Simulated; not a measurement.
**Single-point calculation of WCl3O**

The run: single-point calculation of WCl3O, multiplicity 2. Method and program: r2SCAN/def2-SVP, UKS, core potentials def2-SVP.

The geometry was optimised with PBE0/def2-SVP.

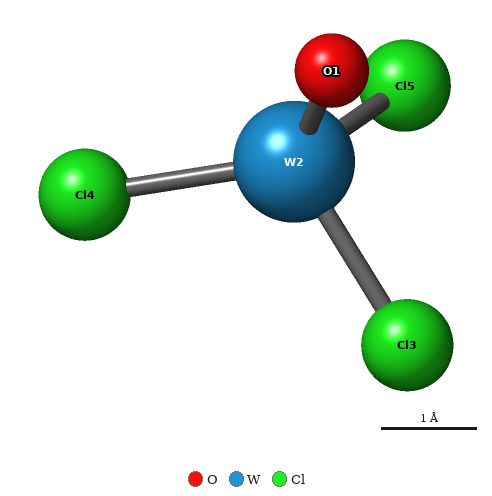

*The input geometry (ball-and-stick view, seen at a tilt; atoms are numbered from 1 in the order of the input). Sticks mark near contacts.*

Bond lengths as drawn: Cl–W 2.28 Å and O–W 1.68 Å.

The input
```yaml
crystal:
  periodic: [false, false, false]
  atoms:
    - {symbol: O, position_ang: [-0.052351, -1.871901, 0.371936]}
    - {symbol: W, position_ang: [-0.277964, -0.213029, 0.269933]}
    - {symbol: Cl, position_ang: [1.757171, 0.760710, 0.583408]}
    - {symbol: Cl, position_ang: [-1.397885, 0.608978, -1.533172]}
    - {symbol: Cl, position_ang: [-1.158161, 0.465802, 2.258146]}
basis:
  gaussian:
    orbitals: def2-SVP
magnetization:
  spin_polarized: true
  initial_magnetization: 1
hamiltonian:
  xc: {name: r2SCAN}
```

Machine: 8 threads of Arm Neoverse V2, 24 GiB of memory available, shared host.

Launch command:
```bash
dft run in.yaml --threads 8 --pin off --max-ram 17400MiB --events-out events.jsonl --progress --plain --runs-dir runs
```

Log
```
Functional definition: r2SCAN
  name "r2SCAN"
  parameter k0 = 0.174
  parameter k1 = 0.065
  parameter a1 = 4.9479
  exchange = r2scan_x(k0 = k0, k1 = k1, a1 = a1)
  correlation = r2scan_c
1035 factors; their error is unknown
mean field evaluation 1: about -41423.2912 eV, gradient 4.4e1 eV
mean field evaluation 2: about -41268.6135 eV, gradient 1.6e2 eV
mean field evaluation 4: about -41429.5424 eV, gradient 1.5e1 eV
mean field evaluation 8: about -41430.6340 eV, gradient 3.5e-1 eV
mean field evaluation 16: about -41430.5673 eV, gradient 6.3e-4 eV
mean field evaluation 32: about -41430.4683 eV, gradient 8.2e-1 eV
mean field -41430.56727988 eV, -1522.5452648883 hartree, gradient 1.3e-5 eV, S^2 0.756201; 3 other end points of the search recorded, 0 dependent functions left out
reference -41430.56730864 eV, -1522.5452659455 hartree; 37, 36 occupied and 63, 64 virtual orbitals, 1035 factors
Total energy: -41430.56730864 eV, -1522.5452659455 hartree
```

Results in brief

- outcome: converged
- total energy: −1522.545266 hartree
- basis functions: 100
- ⟨S²⟩: 0.756
- SCF solution under orbital rotations: stable
- wall time: 3.6 s (CPU time 23 s)
- peak memory: 0.29 GiB
